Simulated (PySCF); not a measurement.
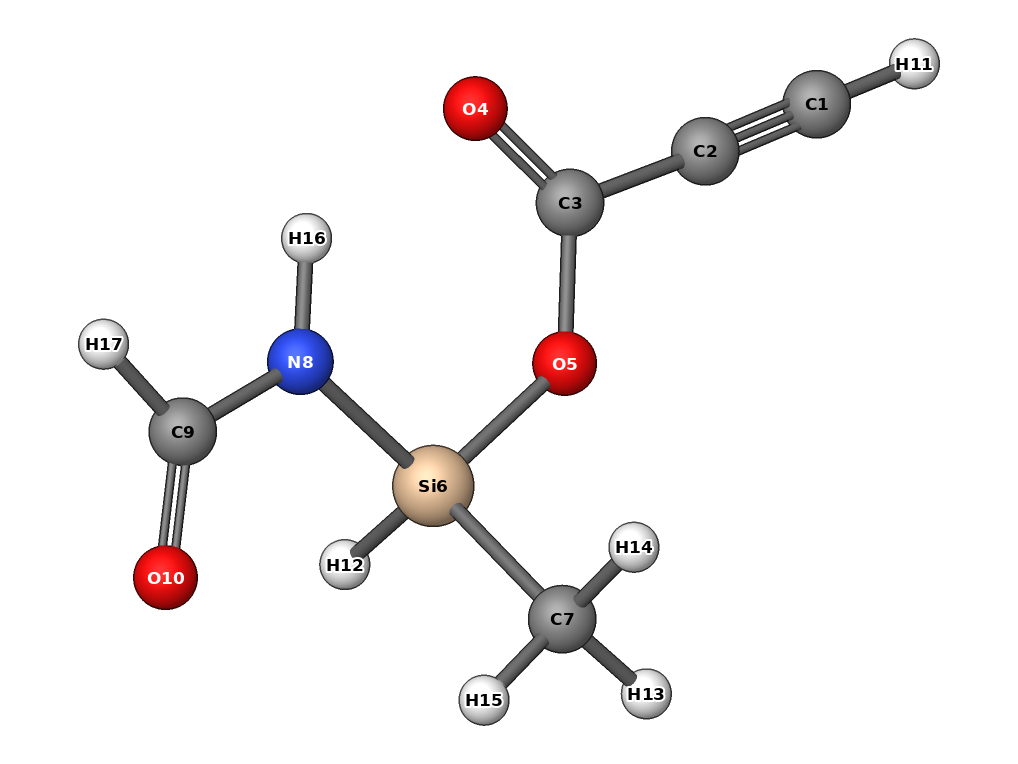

The questions are on isotropic NMR shieldings of the O atoms. The computed structure is the end point of a GFN2-xTB optimisation. No frequency run is at hand to confirm it as a minimum. Properties computed with GIAO PBE0/pcSseg-1 NMR shielding, non-relativistic, gas phase (PySCF 2.14.0).

Give the isotropic NMR shieldings of the O atoms atom by atom.

```tsv
atom	σ (ppm)
O4	−114.8
O5	125.8
O10	−110.7
```

The geometry is semi-empirical. Around Si such bond lengths and angles can be off by a tenth of an ångström or more and by several degrees, and values that hang on the shape move with them.

Time and hardware: the PBE0/pcSseg-1 NMR shielding run behind this (17 atoms in its input) needed 94 s of wall time on one thread of Arm Neoverse N1, with a peak memory of 0.94 GiB. The host was shared with other jobs, which can slow a run.
